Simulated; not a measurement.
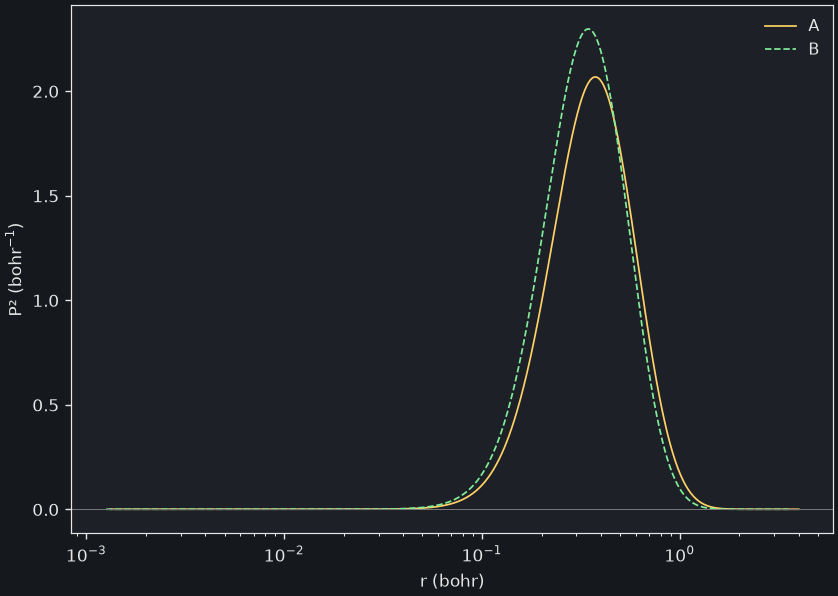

Two nuclei with the same 29 electrons, [Ar] 3d10 4s1 (high spin), were computed: Sr⁹⁺; Zr¹¹⁺. Method: scalar-relativistic Kohn-Sham, PBE, spin-polarised, spherical densities, finite nucleus; computed with the in-house radial solver.

The plot shows P² of the 3d down orbital in both runs (large components where relativistic).

Question: Which curve belongs to which run?

Answer: A is Sr⁹⁺ (⟨r⟩ = 0.487 bohr, eigenvalue −279.1 eV); B is Zr¹¹⁺ (⟨r⟩ = 0.442 bohr, eigenvalue −377.2 eV). The larger nuclear charge pulls the orbital in.

Run times: of two timed runs behind this, the shorter needed 3.4 s of wall time and the longer 3.5 s, on one thread (processor not recorded).
